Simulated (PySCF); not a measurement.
Excited-state calculation of C$_{7}$H$_{9}$N

- system: C$_{7}$H$_{9}$N
- method: TDDFT PBE0/def2-SVPD, vertical, gas phase, core orbitals frozen in the response (PySCF 2.14.0)

The run did not end well. The geometry comes from this level: GFN2-xTB.

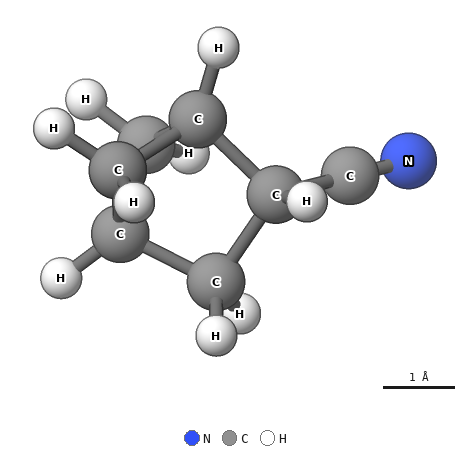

The structure as given in the input (ball-and-stick view, seen at a tilt). Bond lengths as drawn: C–C 1.44 to 1.56 Å, C–H 1.09 Å and C–N 1.14 Å.

**The input**
```
{"job": {"kind": "uv", "xc": "PBE0", "basis": "def2-SVPD", "nstates": 1, "ntriplets": 2, "tda": false, "max_iter": 3, "scf": {"max_cycle": 67}}, "charge": 0, "multiplicity": 1}
N      1.664234     0.558505     2.821600
C      1.336060     0.092622     1.829830
C      0.916563    -0.478436     0.578950
C      1.059883     0.516363    -0.607597
C     -0.405959     0.581740    -1.036702
C     -0.813398    -0.899852    -0.994707
C     -0.605539    -0.708107     0.514584
C     -1.123571     0.724169     0.315340
H      1.477007    -1.404419     0.417583
H      1.710139     0.125944    -1.389744
H      1.442664     1.485669    -0.286838
H     -0.641847     1.219714    -1.883344
H     -0.172753    -1.615653    -1.507336
H     -1.852628    -1.069253    -1.263231
H     -1.029742    -1.383067     1.252948
H     -0.762928     1.487170     1.002935
H     -2.205183     0.778921     0.225819
```

The first line tells a small driver script what to run in PySCF; the rest is the geometry in Å.

Machine: 1 CPU thread, shared host.

Run as:
```bash
OMP_NUM_THREADS=1 python <driver script> task.json out
```

**Log**
```
final grid: 137800 points
cycle   1  E = -326.2020588414  dE =  1.277e+00  |g| = 4.483e-01  |ddm| = 7.757e+00
cycle   2  E = -326.0869638489  dE =  1.151e-01  |g| = 8.618e-01  |ddm| = 2.147e+00
cycle   3  E = -326.2513747501  dE = -1.644e-01  |g| = 1.317e-01  |ddm| = 1.391e+00
cycle   4  E = -326.2550628599  dE = -3.688e-03  |g| = 4.995e-02  |ddm| = 3.672e-01
cycle   5  E = -326.2556206591  dE = -5.578e-04  |g| = 9.728e-03  |ddm| = 2.387e-01
cycle   6  E = -326.2556428893  dE = -2.223e-05  |g| = 2.411e-03  |ddm| = 4.883e-02
cycle   7  E = -326.2556442692  dE = -1.380e-06  |g| = 5.173e-04  |ddm| = 6.465e-03
cycle   8  E = -326.2556443315  dE = -6.220e-08  |g| = 1.250e-04  |ddm| = 1.560e-03
cycle   9  E = -326.2556443353  dE = -3.856e-09  |g| = 2.445e-05  |ddm| = 5.106e-04
cycle  10  E = -326.2556443354  dE = -1.304e-10  |g| = 8.807e-06  |ddm| = 8.093e-05
converged SCF energy = -326.2556443354

Static polarisability (au): isotropic 77.216, principal 69.020 71.384 91.245

Singlet excitations
state   eV       nm        f      main configurations
  1   7.7145    160.7   0.00076   H->L 0.25, H->L+1 0.20, H-1->L+1 0.10

Triplet excitations (Tamm-Dancoff, eV): 6.4124 6.9680
```

**Outcome**

- outcome: not converged
- total energy: −326.255644 hartree
- HOMO: −8.92 eV
- LUMO: 0.43 eV
- dipole moment: 4.37 D
- mean polarisability: 77.22 a.u.
- lowest singlet excitation: 7.71 eV
- wall time: 41 s
- peak memory: 0.92 GiB

Some settings of this run were drawn to be unusual or wrong. The run did not converge. At least one of its steps failed, so the values that rest on that step are not results. Checks after the run noted: response equations did not converge.

Hardware used: one thread of Intel Xeon Platinum 8259CL. The machine was shared with other jobs.
